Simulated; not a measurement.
**Single-point calculation of SiNH$_{4}$ (charge +1)**

The run: single-point calculation of SiNH$_{4}$, charge +1. Method and program: PBE/def2-TZVPP, RKS.

The geometry was optimised with PBE0/def2-SVP.

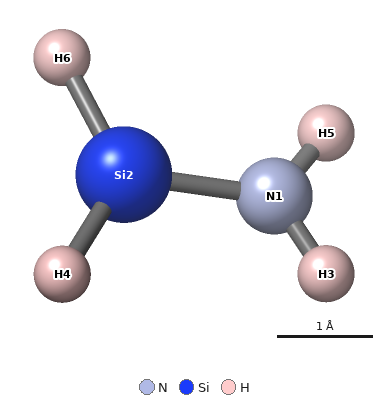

Figure 1. The structure (ball-and-stick view, seen at a tilt; atoms are numbered from 1 in the order of the input). Bond lengths as drawn: H–N 1.02 Å, H–Si 1.47 Å and N–Si 1.65 Å.

### Summary

| quantity | value |
| --- | --- |
| outcome | converged |
| total energy | −346.185738 hartree |
| basis functions | 129 |
| SCF solution under orbital rotations | stable |
| hardware | 1 thread of Arm Neoverse V2, 112 GiB of memory available, shared host |
| wall time | 1.4 s |
| peak memory | 0.11 GiB |

### Input file
```yaml
crystal:
  periodic: [false, false, false]
  atoms:
    - {symbol: "N", position_ang: [0.780992, -0.387231, 0.015723]}
    - {symbol: Si, position_ang: [-0.701034, 0.334376, -0.028821]}
    - {symbol: H, position_ang: [0.956505, -1.342753, -0.298462]}
    - {symbol: H, position_ang: [-1.824448, -0.460245, -0.553967]}
    - {symbol: H, position_ang: [1.625897, 0.071073, 0.360444]}
    - {symbol: H, position_ang: [-0.795912, 1.720780, 0.459083]}
basis:
  gaussian:
    orbitals: def2-TZVPP
total_charge: 1
hamiltonian:
  xc: pbe
```

Run as:
```bash
dft run job.yaml --threads 1 --pin off --max-ram 3480MiB --events-out events.jsonl --progress --plain --runs-dir runs
```

### What the program printed
```
Functional definition: PBE
  name "PBE"
  parameter kappa = 0.804
  parameter beta = 0.06672455060314922
  exchange = pbe_x(kappa = kappa, mu = beta*pi^2/3)
  correlation = pbe_c(beta = beta)
679 factors; their error is unknown
mean field evaluation 1: about -9400.1036 eV, gradient 1.0e2 eV
mean field evaluation 2: about -9331.4302 eV, gradient 1.6e2 eV
mean field evaluation 4: about -9420.0076 eV, gradient 9.2e0 eV
mean field evaluation 8: about -9420.2128 eV, gradient 1.6e-1 eV
mean field -9420.19378685 eV, -346.1857364300 hartree, gradient 8.9e-5 eV, S^2 0.000000; 0 other end points of the search recorded, 0 dependent functions left out
reference -9420.19382148 eV, -346.1857377028 hartree; 12, 12 occupied and 117, 117 virtual orbitals, 679 factors
Total energy: -9420.19382148 eV, -346.1857377028 hartree
```
